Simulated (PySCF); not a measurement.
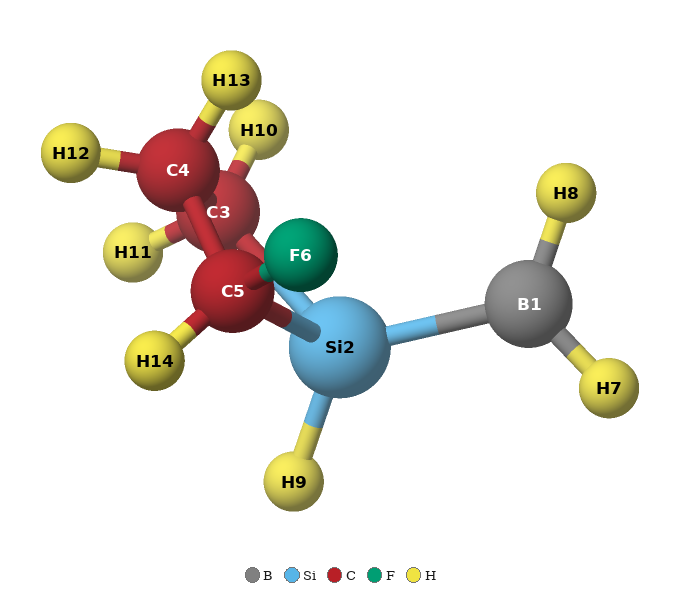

The geometry was computed by an optimisation with GFN2-xTB. No frequency run is at hand to confirm it as a minimum. Method: B3LYP/pcJ-1 indirect spin-spin coupling, non-relativistic, gas phase (PySCF 2.14.0). Isotopes: 11B, 13C, 19F, 1H, 29Si.

Give the spin–spin coupling constants of these pairs, with the number of bonds between them: B1/Si2, B1/H9, Si2/C4, Si2/H11, Si2/H14.

```csv
pair,bonds apart,J (Hz)
"B1, Si2",1,−90.8
"B1, H9",2,12.0
"Si2, C4",2,6.3
"Si2, H11",2,4.3
"Si2, H14",2,−1.1
```

The geometry is semi-empirical. Around B, Si such bond lengths and angles can be off by a tenth of an ångström or more and by several degrees, and values that hang on the shape move with them.

Time and hardware: the B3LYP/pcJ-1 indirect spin-spin coupling run behind this (14 atoms in its input) needed 60 s (wall time) on one thread of Arm Neoverse V2, with a peak memory of 1 GiB. The host was shared with other jobs.
